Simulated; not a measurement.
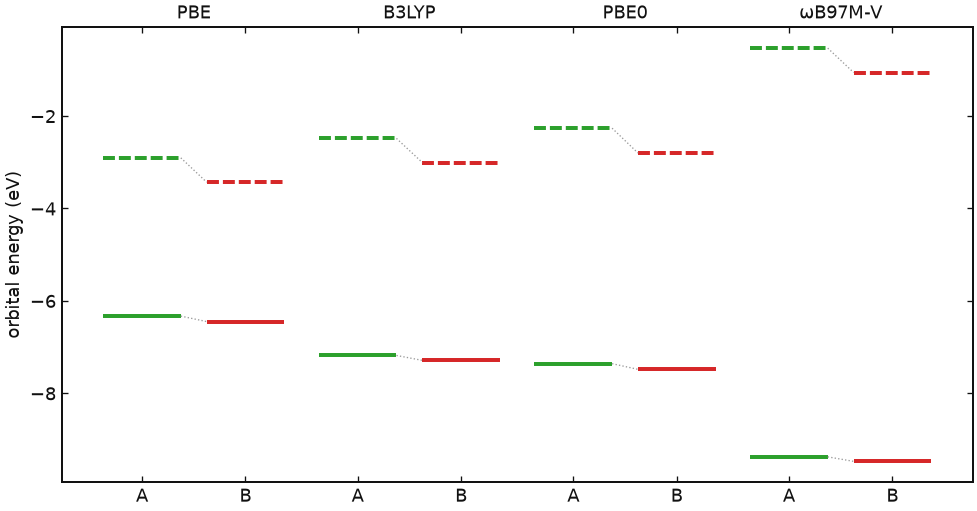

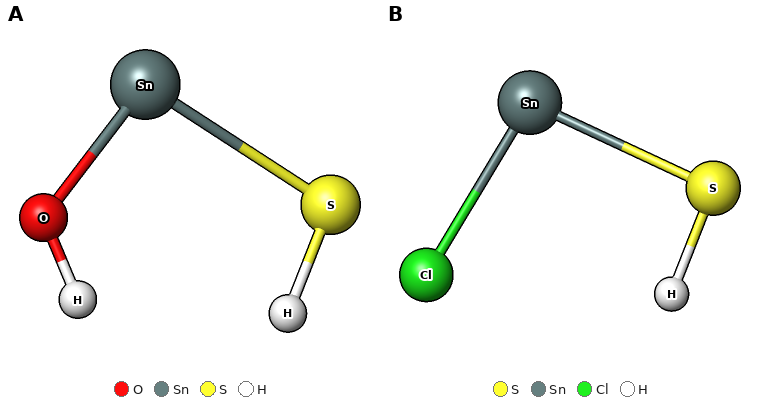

One change: A, SnH₂SO (SMILES [OH][Sn][SH]), becomes B, SnHSCl (SMILES [SH][Sn][Cl]). OH on Sn is replaced by Cl. HOMO (solid) and LUMO (dashed) computed in def2-TZVPP at PBE0-D4/def2-TZVP geometries, both minima by their frequencies, gas phase.

What does the change do to HOMO and LUMO?

PBE: the HOMO falls by 0.12 eV, the LUMO falls by 0.53 eV, and the separation goes from 3.42 to 3.02 eV. B3LYP: the HOMO falls by 0.11 eV, the LUMO falls by 0.52 eV, and the separation goes from 4.70 to 4.28 eV. PBE0: the HOMO falls by 0.12 eV, the LUMO falls by 0.54 eV, and the separation goes from 5.10 to 4.68 eV. ωB97M-V: the HOMO falls by 0.10 eV, the LUMO falls by 0.53 eV, and the separation goes from 8.85 to 8.42 eV.

Do the functionals agree on the effect?

They agree on the direction for both levels; the HOMO shift lies between −0.12 and −0.10 eV and the LUMO shift between −0.54 and −0.52 eV, while the separations themselves differ by up to 5.4 eV between functionals.

Caveats: core potentials past krypton; spin-orbit coupling is left out, and with Sn it can shift these values.
